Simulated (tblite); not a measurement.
**Run report: C₂H₆OSi₂, single-point calculation**

- system: C₂H₆OSi₂, SMILES OC1=C[SiH2][SiH2]1
- method: GFN1-xTB, R-SCC, GBe solvent (tblite 0.8.0)

The geometry comes from this level: GFN2-xTB.

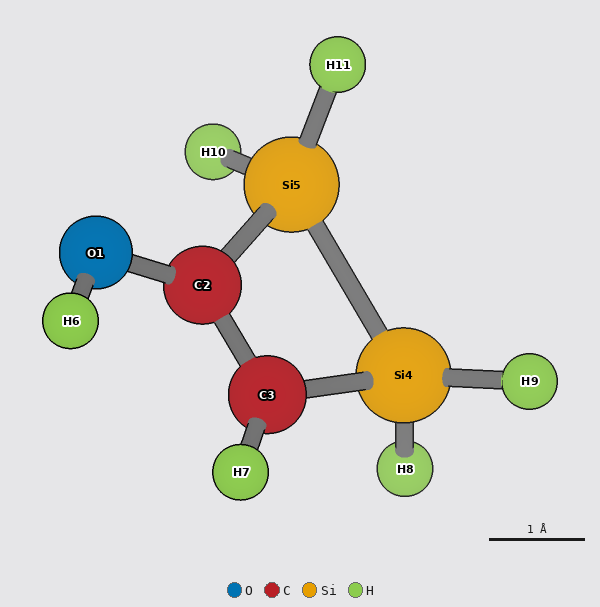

*The structure (ball-and-stick view, seen at a tilt; atoms are numbered from 1 in the order of the input).*

Bond lengths as drawn: C–C 1.35 Å, C–H 1.08 Å, C–O 1.35 Å, C–Si 1.89 to 1.91 Å, H–O 0.97 Å, H–Si 1.47 Å and Si–Si 2.34 Å.

Key numbers

| quantity | value |
| --- | --- |
| outcome | converged |
| total energy | −15.810266 hartree |
| basis functions | 42 |
| largest force | 1.748 eV/Å |
| HOMO | −11.04 eV |
| LUMO | −7.36 eV |
| dipole moment | 1.79 D |
| hardware | 1 thread of Arm Neoverse V1, 24 GiB of memory available, shared host |
| peak memory | 0.069 GiB |

Settings chosen away from the usual ones: epsilon.

Input (calc.py)
```python
import json
import numpy as np
from tblite.interface import Calculator

symbols = ["O", "C", "C", "Si", "Si", "H", "H", "H", "H", "H", "H"]
numbers = np.array([8, 6, 6, 14, 14, 1, 1, 1, 1, 1, 1])
positions = np.array([  # bohr
    [1.362398, 4.040518, -0.972585],
    [0.557035, 1.689340, -0.359369],
    [-0.222307, 0.875888, 1.920189],
    [-1.053825, -2.549713, 1.407563],
    [0.300089, -1.159668, -2.563054],
    [1.309202, 5.126506, 0.498548],
    [-0.295988, 2.060444, 3.589043],
    [-3.715050, -3.166538, 1.910116],
    [0.452344, -4.326736, 2.919929],
    [-1.433263, -0.713504, -4.680700],
    [2.739347, -1.876555, -3.669659],
])

calculator = Calculator("GFN1-xTB", numbers, positions, charge=0, uhf=0)
calculator.add("gbe-solvation", 80, "p16")
result = calculator.singlepoint()

print(f"total energy: {result.get('energy'):.8f} Eh")
eps = np.atleast_2d(result.get("orbital-energies")) * 27.211386
occ = np.atleast_2d(result.get("orbital-occupations"))
filled = occ.sum(axis=0) if eps.shape[0] == 1 else occ[0]
homo = np.nonzero(filled > 0.5)[0].max()
print("  MO   occupation   energy/eV")
for i in range(max(0, homo - 4), min(eps.shape[1], homo + 5)):
    print(f"{i + 1:4d} {filled[i]:10.4f} {eps[0, i]:12.4f}")
mu = result.get("dipole") * 2.541746
print(f"dipole: {np.linalg.norm(mu):.4f} D, components " + " ".join(f"{c:.4f}" for c in mu))
q = result.get("charges")
print("Charges:", " ".join(f"{s}{i + 1}={c:+.4f}" for i, (s, c) in enumerate(zip(symbols, q))))
out = {k: np.asarray(result.get(k)).tolist() for k in ("energy", "gradient", "charges", "dipole", "orbital-energies", "orbital-occupations")}
out.update(symbols=symbols, positions=(positions * 0.529177210903).tolist())
json.dump(out, open("results.json", "w"))
```

Launched with:
```bash
python calc.py
```

The program's output
```
------------------------------------------------------------
  cycle        total energy    energy error   density error
------------------------------------------------------------
      1     -15.74106251806  -1.5893787E+01   5.3219673E-01
      2     -15.80561838125  -6.4555863E-02   2.9477774E-01
      3     -15.80730249155  -1.6841103E-03   7.2428871E-02
      4     -15.80990331240  -2.6008208E-03   1.7668124E-02
      5     -15.81025493520  -3.5162280E-04   2.7869422E-03
      6     -15.81026473712  -9.8019222E-06   1.1853613E-03
      7     -15.81026638935  -1.6522311E-06   1.8980256E-04
      8     -15.81026640585  -1.6497269E-08   6.2673014E-05
      9     -15.81026640892  -3.0733496E-09   1.9115048E-05
------------------------------------------------------------

 total:                                   0.006 sec
total energy: -15.81026641 Eh
  MO   occupation   energy/eV
  10     2.0000     -12.9141
  11     2.0000     -12.5372
  12     2.0000     -11.7833
  13     2.0000     -11.7197
  14     2.0000     -11.0353
  15     0.0000      -7.3605
  16     0.0000      -6.4817
  17     0.0000      -6.3767
  18     0.0000      -6.0201
dipole: 1.7910 D, components -0.1401 0.8522 1.5690
Charges: O1=-0.5179 C2=+0.2034 C3=-0.2015 Si4=+0.1816 Si5=+0.1881 H6=+0.3645 H7=+0.0399 H8=-0.0668 H9=-0.0669 H10=-0.0623 H11=-0.0621
```

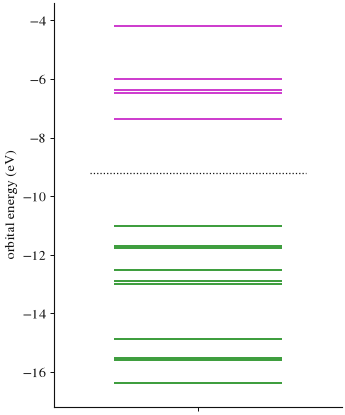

*Orbital energies near the frontier; the dotted line parts filled from empty levels, and levels within 0.02 eV of each other stand side by side.*

Highest filled −11.04 eV, lowest empty −7.36 eV, 3.68 eV apart.

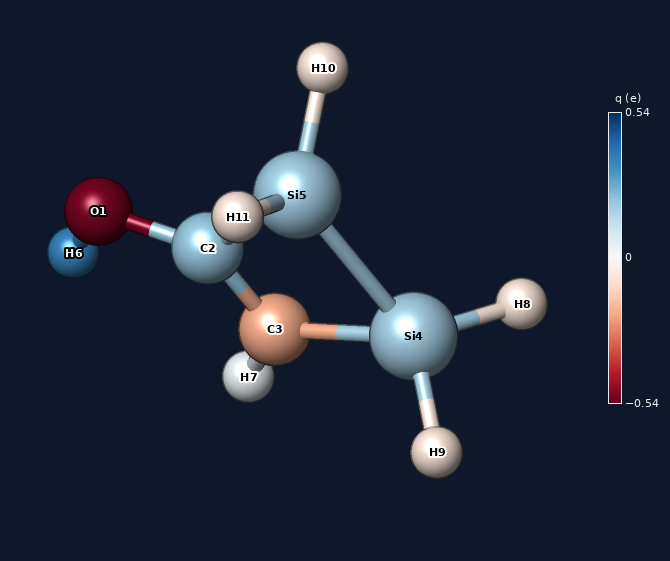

*Mulliken charges, as the colour of each atom (ball-and-stick view, seen at a tilt; atoms are numbered from 1 in the order of the input).*

By element: O −0.52, C −0.20 to +0.20, Si +0.18 to +0.19 and H −0.07 to +0.36 e.

Timing: the tblite run behind this (11 atoms in its input) took 0.16 s of wall time on one thread of Arm Neoverse V1. The machine was shared with other jobs, which can slow a run.
